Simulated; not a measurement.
**Run report: C₂H₄AlBN, geometry relaxation**

System: C₂H₄AlBN, multiplicity 2.
Method: wB97X-V/def2-SVP, UKS.

Figures and captions count atoms from 1; the log counts them from 0 in places.

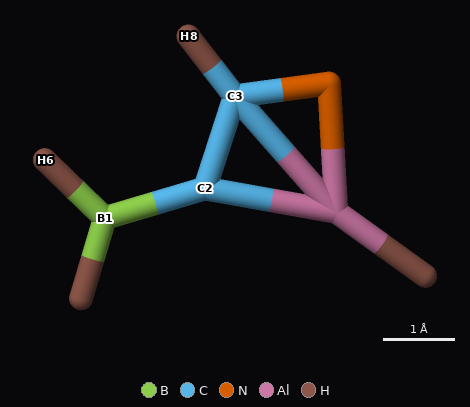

**Figure 1.** The starting structure (stick view, seen on its broad side; atoms are numbered from 1 in the order of the input). Sticks mark near contacts.

### The input
```yaml
basis:
  gaussian:
    orbitals: def2-SVP
crystal:
  periodic: [false, false, false]
  atoms:
    - {symbol: B, position_ang: [-1.253000, 0.576700, -1.418700]}
    - {symbol: C, position_ang: [-0.143800, 0.242800, -0.478800]}
    - {symbol: C, position_ang: [-0.315000, -0.471300, 0.702300]}
    - {symbol: N, position_ang: [0.820900, -0.673500, 1.422800]}
    - {symbol: Al, position_ang: [1.688500, 0.264900, 0.080500]}
    - {symbol: H, position_ang: [-2.375700, 0.217000, -1.161700]}
    - {symbol: H, position_ang: [-1.076200, 1.195400, -2.432600]}
    - {symbol: H, position_ang: [-1.273000, -0.859200, 1.061700]}
    - {symbol: H, position_ang: [3.218400, 0.635500, -0.062200]}
magnetization:
  spin_polarized: true
  initial_magnetization: 1
hamiltonian:
  xc: {name: wB97X-V}
relax: {}
```

Launched with:
```bash
dft run run.yaml --threads 1 --pin off --max-ram 3480MiB --events-out events.jsonl --progress --plain --runs-dir runs
```

### Output
```
The last accepted step is kept in runs//last_step.txt (removed where the run ends without a failure and the disk answers)
Functional definition: wB97X-V
  name "wB97X-V"
  parameter omega = 0.3/bohr
  parameter cx = 0.167
  parameter cx1 = 0.603
  parameter cx2 = 1.194
  parameter css0 = 0.556
  parameter css1 = -0.257
  parameter cos0 = 1.219
  parameter cos1 = -1.850
  parameter b = 6.0
  parameter c = 0.01
  exchange = spin_sum(e_x_unif_sr(omega)*poly(b97_u_x, 1 - cx, cx1, cx2)) + cx*exact_x_sr(omega) + exact_x_lr(omega)
  correlation = spin_sum(e_c_pw_same_spin*poly(b97_u_same, css0, css1))
      + integral(e_c_pw_opposite_spin*poly(b97_u_opposite, cos0, cos1)) + vv10(b, c)
1049 factors; integrals over basis functions are off by at most 3.5e-4 eV
316 factors; integrals over basis functions are off by at most 1.1e-6 eV
mean field evaluation 1: about -10887.8804 eV, gradient 2.6e1 eV
mean field evaluation 2: about -10889.3597 eV, gradient 2.2e1 eV
mean field evaluation 4: about -10891.5168 eV, gradient 1.9e0 eV
mean field evaluation 8: about -10891.5720 eV, gradient 2.3e-1 eV
mean field evaluation 16: about -10891.5741 eV, gradient 1.1e-3 eV
mean field evaluation 32: about -10891.0173 eV, gradient 5.0e0 eV
mean field -10891.57408849 eV, -400.2579651780 hartree, gradient 3.3e-5 eV, S^2 0.787239; 2 other end points of the search recorded, 0 dependent functions left out
the calculation of the forces begins
reference -10891.57408649 eV, -400.2579651044 hartree; 21, 20 occupied and 73, 74 virtual orbitals, 1049 factors
relax step   1: F+E_penalty+E_count = -10891.57408849 eV  Δ(F+E_penalty+E_count) = +0.000e0 eV  max|allowed force component| = 1.864e0 eV/Å  Δτ_max = 0.0000 Å  (80 SCF iters, accepted)
these checks for a lower state are left out or cut short: starts, cluster_reference, orbital_swaps, neighbouring_geometries, increment
1049 factors; integrals over basis functions are off by at most 3.7e-4 eV
316 factors; integrals over basis functions are off by at most 1.1e-6 eV
mean field -10891.71102124 eV, -400.2629973638 hartree, gradient 2.4e-5 eV, S^2 0.786440; 0 other end points of the search recorded, 0 dependent functions left out
the calculation of the forces begins
reference -10891.71101924 eV, -400.2629972901 hartree; 21, 20 occupied and 73, 74 virtual orbitals, 1049 factors
relax step   2: F+E_penalty+E_count = -10891.71102124 eV  Δ(F+E_penalty+E_count) = -1.369e-1 eV  max|allowed force component| = 1.153e0 eV/Å  Δτ_max = 0.0526 Å  (58 SCF iters, accepted)
these checks for a lower state are left out or cut short: starts, cluster_reference, orbital_swaps, neighbouring_geometries, increment
1049 factors; integrals over basis functions are off by at most 3.8e-4 eV
316 factors; integrals over basis functions are off by at most 1.1e-6 eV
mean field -10891.74728523 eV, -400.2643300407 hartree, gradient 1.3e-5 eV, S^2 0.781015; 0 other end points of the search recorded, 0 dependent functions left out
the calculation of the forces begins
reference -10891.74728323 eV, -400.2643299671 hartree; 21, 20 occupied and 73, 74 virtual orbitals, 1049 factors
relax step   3: F+E_penalty+E_count = -10891.74728523 eV  Δ(F+E_penalty+E_count) = -3.626e-2 eV  max|allowed force component| = 2.566e-1 eV/Å  Δτ_max = 0.0439 Å  (61 SCF iters, accepted)
these checks for a lower state are left out or cut short: starts, cluster_reference, orbital_swaps, neighbouring_geometries, increment
1049 factors; integrals over basis functions are off by at most 3.7e-4 eV
316 factors; integrals over basis functions are off by at most 1.1e-6 eV
mean field -10891.74912626 eV, -400.2643976974 hartree, gradient 2.6e-5 eV, S^2 0.781117; 0 other end points of the search recorded, 0 dependent functions left out
the calculation of the forces begins
reference -10891.74912426 eV, -400.2643976238 hartree; 21, 20 occupied and 73, 74 virtual orbitals, 1049 factors
relax step   4: F+E_penalty+E_count = -10891.74912626 eV  Δ(F+E_penalty+E_count) = -1.841e-3 eV  max|allowed force component| = 9.612e-2 eV/Å  Δτ_max = 0.0070 Å  (54 SCF iters, accepted)
these checks for a lower state are left out or cut short: starts, cluster_reference, orbital_swaps, neighbouring_geometries, increment
1049 factors; integrals over basis functions are off by at most 3.7e-4 eV
316 factors; integrals over basis functions are off by at most 1.1e-6 eV
mean field -10891.74941985 eV, -400.2644084865 hartree, gradient 2.5e-5 eV, S^2 0.780687; 0 other end points of the search recorded, 0 dependent functions left out
the calculation of the forces begins
reference -10891.74941785 eV, -400.2644084130 hartree; 21, 20 occupied and 73, 74 virtual orbitals, 1049 factors
relax step   5: F+E_penalty+E_count = -10891.74941985 eV  Δ(F+E_penalty+E_count) = -2.936e-4 eV  max|allowed force component| = 2.256e-2 eV/Å  Δτ_max = 0.0025 Å  (55 SCF iters, accepted)
these checks for a lower state are left out or cut short: starts, cluster_reference, orbital_swaps, neighbouring_geometries, increment
1049 factors; integrals over basis functions are off by at most 3.7e-4 eV
316 factors; integrals over basis functions are off by at most 1.1e-6 eV
mean field evaluation 64: about -10891.7494 eV, gradient 1.7e-5 eV
mean field -10891.74942175 eV, -400.2644085565 hartree, gradient 1.7e-5 eV, S^2 0.780687; 0 other end points of the search recorded, 0 dependent functions left out
the calculation of the forces begins
reference -10891.74941975 eV, -400.2644084830 hartree; 21, 20 occupied and 73, 74 virtual orbitals, 1049 factors
relax step   6: F+E_penalty+E_count = -10891.74942175 eV  Δ(F+E_penalty+E_count) = -1.905e-6 eV  max|allowed force component| = 2.197e-2 eV/Å  Δτ_max = 0.0007 Å  (46 SCF iters, accepted)
these checks for a lower state are left out or cut short: starts, cluster_reference, orbital_swaps, neighbouring_geometries, increment
1049 factors; integrals over basis functions are off by at most 3.8e-4 eV
316 factors; integrals over basis functions are off by at most 1.1e-6 eV
mean field -10891.74925926 eV, -400.2644025851 hartree, gradient 2.6e-5 eV, S^2 0.780466; 0 other end points of the search recorded, 0 dependent functions left out
the calculation of the forces begins
reference -10891.74925726 eV, -400.2644025116 hartree; 21, 20 occupied and 73, 74 virtual orbitals, 1049 factors
relax step   7: F+E_penalty+E_count = -10891.74925926 eV  Δ(F+E_penalty+E_count) = +1.625e-4 eV  max|allowed force component| = 5.055e-2 eV/Å  Δτ_max = 0.0040 Å  (54 SCF iters, rejected (line search))
these checks for a lower state are left out or cut short: starts, cluster_reference, orbital_swaps, neighbouring_geometries, increment
1049 factors; integrals over basis functions are off by at most 3.7e-4 eV
316 factors; integrals over basis functions are off by at most 1.1e-6 eV
mean field -10891.74947263 eV, -400.2644104263 hartree, gradient 2.3e-5 eV, S^2 0.780636; 0 other end points of the search recorded, 0 dependent functions left out
the calculation of the forces begins
reference -10891.74947063 eV, -400.2644103528 hartree; 21, 20 occupied and 73, 74 virtual orbitals, 1049 factors
relax step   8: F+E_penalty+E_count = -10891.74947263 eV  Δ(F+E_penalty+E_count) = -5.088e-5 eV  max|allowed force component| = 1.475e-3 eV/Å  Δτ_max = 0.0015 Å  (54 SCF iters, accepted)
1049 factors; integrals over basis functions are off by at most 3.7e-4 eV
316 factors; integrals over basis functions are off by at most 1.1e-6 eV
mean field evaluation 96: about -10891.7495 eV, gradient 3.4e-3 eV
```

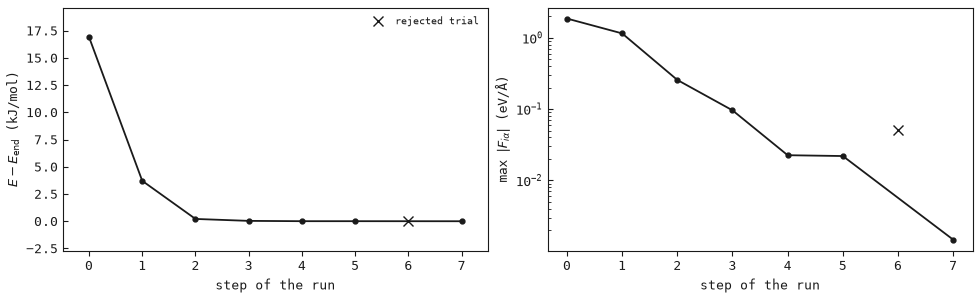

**Figure 2.** Progress of the relaxation, step by step (the first geometry is step 0 here and step 1 in the log).

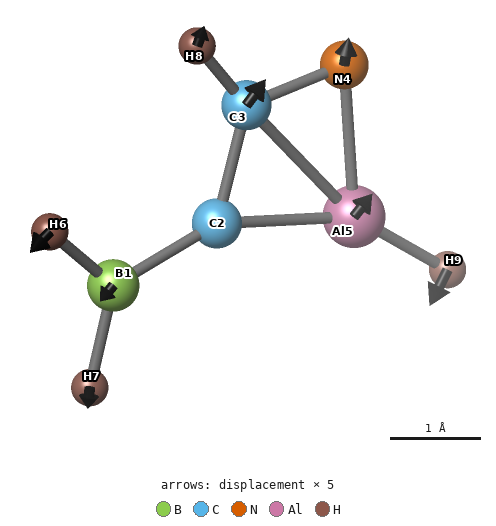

**Figure 3.** The starting structure with the displacements as black arrows, magnified 5 times (ball-and-stick view, seen at a tilt). The two geometries are laid on each other by the best rigid fit. After 7 geometry steps the energy has fallen by 16.9 kJ/mol. The largest force component goes from 1.9 to 0.0015 eV/Å. The line search rejected the trial step at point 6 (counted from 0) and went back. The largest move after the best rigid fit is that of H9, 0.092 Å. Largest moves by element: H 0.092 Å, C 0.074 Å, Al 0.067 Å, N 0.065 Å, B 0.048 Å. Among the contacts that change: C2–C3 1.391 → 1.459 Å, B1–C2 1.492 → 1.543 Å, C3–N4 1.360 → 1.321 Å, C2–Al5 1.916 → 1.948 Å. Among the angles that change: C2–Al5–H9 154.4° → 147.1°, N4–Al5–H9 129.6° → 136.4°, C3–Al5–H9 167.2° → 172.7°. (Atoms are counted from 1 in the order of the input.)

```
mean field -10891.74947263 eV, -400.2644104263 hartree, gradient 2.3e-5 eV, S^2 0.780636; 3 other end points of the search recorded, 0 dependent functions left out
the calculation of the forces begins
reference -10891.74947063 eV, -400.2644103528 hartree; 21, 20 occupied and 73, 74 virtual orbitals, 1049 factors
Total energy: -10891.74947063 eV, -400.2644103528 hartree
Atom 0 at    -1.273108     0.595356    -1.457588 Å, force    -0.001475    -0.000146    -0.000271 eV/Å
Atom 1 at    -0.132497     0.245298    -0.479397 Å, force     0.000416     0.000277     0.000216 eV/Å
Atom 2 at    -0.287339    -0.501671     0.763822 Å, force     0.000369     0.000504    -0.000748 eV/Å
Atom 3 at     0.806118    -0.707471     1.476329 Å, force    -0.000170    -0.000051     0.000239 eV/Å
Atom 4 at     1.716267     0.238401     0.135556 Å, force     0.000898     0.000094    -0.000627 eV/Å
Atom 5 at    -2.409545     0.241378    -1.214678 Å, force    -0.000183     0.000138    -0.000273 eV/Å
Atom 6 at    -1.060792     1.221383    -2.472894 Å, force     0.000566    -0.000269     0.000549 eV/Å
Atom 7 at    -1.272784    -0.883295     1.103756 Å, force    -0.000185    -0.000380     0.000425 eV/Å
Atom 8 at     3.204781     0.678921    -0.141607 Å, force    -0.000238    -0.000167     0.000490 eV/Å
Dipole moment:     0.229280     0.144055    -0.174436 e Å
```

### Trajectory as extended XYZ (Å, eV, eV/Å), 8 frames, from step=1 to step=8
```
9
Properties=species:S:1:pos:R:3:forces:R:3 step=1 energy=-10891.57409
B    -1.2530    0.5767   -1.4187   -1.0971   0.3215  -0.9147
C    -0.1438    0.2428   -0.4788    0.6134   0.6954  -1.0041
C    -0.3150   -0.4713    0.7023    1.4199  -0.8093   1.8637
N     0.8209   -0.6735    1.4228   -0.9981  -0.2883   0.1740
Al    1.6885    0.2649    0.0805    0.7555   0.0398   0.1777
H    -2.3757    0.2170   -1.1617   -0.2272  -0.0574   0.0254
H    -1.0762    1.1954   -2.4326    0.0500   0.1473  -0.2388
H    -1.2730   -0.8592    1.0617   -0.4263  -0.1416   0.1066
H     3.2184    0.6355   -0.0622   -0.0901   0.0926  -0.1899
9
Properties=species:S:1:pos:R:3:forces:R:3 step=2 energy=-10891.71102
B    -1.2652    0.5892   -1.4443   -0.3983   0.0877  -0.2815
C    -0.1345    0.2437   -0.4772    0.2002   0.3625  -0.5632
C    -0.2979   -0.4853    0.7319    0.7721  -0.5196   1.1532
N     0.8161   -0.6977    1.4632   -0.7383   0.0132  -0.2641
Al    1.7055    0.2453    0.1200    0.3762   0.0438   0.0470
H    -2.3981    0.2318   -1.1946   -0.0374  -0.0153   0.0142
H    -1.0788    1.2128   -2.4636    0.0584   0.0314  -0.0354
H    -1.2695   -0.8724    1.0859   -0.1619  -0.0294  -0.0025
H     3.2134    0.6610   -0.1080   -0.0710   0.0257  -0.0678
9
Properties=species:S:1:pos:R:3:forces:R:3 step=3 energy=-10891.74728
B    -1.2718    0.5948   -1.4561    0.0184  -0.0006   0.0052
C    -0.1284    0.2452   -0.4778   -0.0555   0.1287  -0.2372
C    -0.2886   -0.4971    0.7560   -0.1154  -0.1741   0.2566
N     0.7986   -0.7091    1.4770    0.1352   0.0123   0.0250
Al    1.7177    0.2356    0.1409    0.0375   0.0184  -0.0204
H    -2.4082    0.2387   -1.2099    0.0286   0.0108  -0.0089
H    -1.0618    1.2213   -2.4729   -0.0057  -0.0132   0.0214
H    -1.2709   -0.8822    1.1020   -0.0296   0.0305  -0.0595
H     3.2044    0.6811   -0.1459   -0.0135  -0.0127   0.0179
9
Properties=species:S:1:pos:R:3:forces:R:3 step=4 energy=-10891.74913
B    -1.2730    0.5960   -1.4588    0.0096  -0.0006   0.0101
C    -0.1311    0.2467   -0.4810    0.0017  -0.0309   0.0437
C    -0.2882   -0.5012    0.7617    0.0722  -0.0208   0.0789
N     0.8050   -0.7086    1.4788   -0.0650   0.0397  -0.0961
Al    1.7172    0.2369    0.1381   -0.0180   0.0021  -0.0068
H    -2.4086    0.2407   -1.2133    0.0009   0.0024  -0.0053
H    -1.0620    1.2222   -2.4743   -0.0016  -0.0018   0.0011
H    -1.2721   -0.8840    1.1054   -0.0042   0.0130  -0.0312
H     3.2041    0.6797   -0.1433    0.0044  -0.0030   0.0057
9
Properties=species:S:1:pos:R:3:forces:R:3 step=5 energy=-10891.74942
B    -1.2733    0.5959   -1.4579    0.0091  -0.0076   0.0020
C    -0.1316    0.2458   -0.4803   -0.0127   0.0006   0.0173
C    -0.2879   -0.5003    0.7636    0.0226  -0.0202   0.0017
N     0.8054   -0.7081    1.4764   -0.0033   0.0142  -0.0128
Al    1.7169    0.2382    0.1365   -0.0090  -0.0034  -0.0025
H    -2.4091    0.2408   -1.2140   -0.0024   0.0014   0.0006
H    -1.0622    1.2214   -2.4736    0.0013   0.0026  -0.0002
H    -1.2723   -0.8841    1.1041   -0.0071   0.0124  -0.0080
H     3.2052    0.6786   -0.1414    0.0014   0.0001   0.0020
9
Properties=species:S:1:pos:R:3:forces:R:3 step=6 energy=-10891.74942
B    -1.2732    0.5959   -1.4579    0.0074  -0.0078   0.0017
C    -0.1319    0.2456   -0.4801   -0.0109   0.0011   0.0169
C    -0.2879   -0.5005    0.7639    0.0220  -0.0204   0.0021
N     0.8055   -0.7081    1.4765   -0.0031   0.0140  -0.0126
Al    1.7167    0.2382    0.1364   -0.0083  -0.0032  -0.0025
H    -2.4092    0.2412   -1.2147   -0.0028   0.0010   0.0012
H    -1.0616    1.2214   -2.4735    0.0018   0.0029  -0.0005
H    -1.2722   -0.8843    1.1047   -0.0075   0.0125  -0.0084
H     3.2049    0.6789   -0.1419    0.0015   0.0000   0.0022
9
Properties=species:S:1:pos:R:3:forces:R:3 step=7 energy=-10891.74926 accepted=F
B    -1.2729    0.5925   -1.4588   -0.0046   0.0400   0.0228
C    -0.1325    0.2447   -0.4795   -0.0025  -0.0225  -0.0353
C    -0.2867   -0.5041    0.7626   -0.0305   0.0505   0.0036
N     0.8057   -0.7053    1.4763    0.0330  -0.0266   0.0255
Al    1.7165    0.2384    0.1347    0.0008   0.0044   0.0047
H    -2.4101    0.2424   -1.2141    0.0015  -0.0134  -0.0060
H    -1.0613    1.2229   -2.4715    0.0028  -0.0121  -0.0084
H    -1.2729   -0.8820    1.1040    0.0005  -0.0196  -0.0047
H     3.2054    0.6788   -0.1404   -0.0011  -0.0007  -0.0022
9
Properties=species:S:1:pos:R:3:forces:R:3 step=8 energy=-10891.74947
B    -1.2731    0.5954   -1.4576   -0.0015  -0.0001  -0.0003
C    -0.1325    0.2453   -0.4794    0.0004   0.0003   0.0002
C    -0.2873   -0.5017    0.7638    0.0004   0.0005  -0.0007
N     0.8061   -0.7075    1.4763   -0.0002  -0.0001   0.0002
Al    1.7163    0.2384    0.1356    0.0009   0.0001  -0.0006
H    -2.4095    0.2414   -1.2147   -0.0002   0.0001  -0.0003
H    -1.0608    1.2214   -2.4729    0.0006  -0.0003   0.0005
H    -1.2728   -0.8833    1.1038   -0.0002  -0.0004   0.0004
H     3.2048    0.6789   -0.1416   -0.0002  -0.0002   0.0005
```

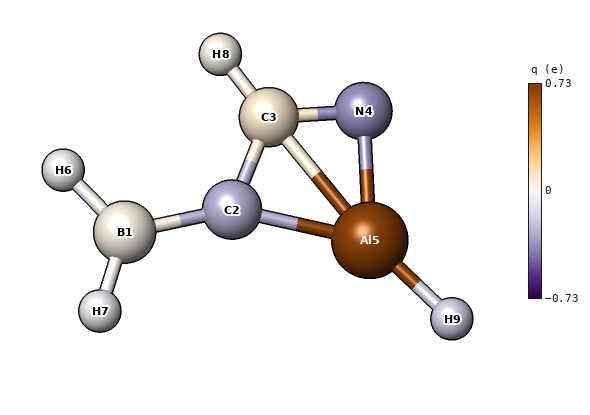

**Figure 4.** Mulliken charges, as the colour of each atom (ball-and-stick view, seen at a tilt; atoms are numbered from 1 in the order of the input). By element: B +0.04, C −0.27 to +0.09, N −0.35, Al +0.69 and H −0.16 to +0.04 e.

### Results in brief

```json
{"quantity": "outcome", "value": "converged"}
{"quantity": "total energy", "value": "−400.264410 hartree"}
{"quantity": "basis functions", "value": "94"}
{"quantity": "largest force", "value": "0.002 eV/Å"}
{"quantity": "⟨S²⟩", "value": "0.781"}
{"quantity": "SCF solution under orbital rotations", "value": "stable"}
{"quantity": "dipole moment", "value": "1.55 D"}
{"quantity": "hardware", "value": "1 thread of Arm Neoverse V1, 24 GiB of memory available, shared host"}
{"quantity": "wall time", "value": "4.1 min"}
{"quantity": "peak memory", "value": "0.41 GiB"}
```
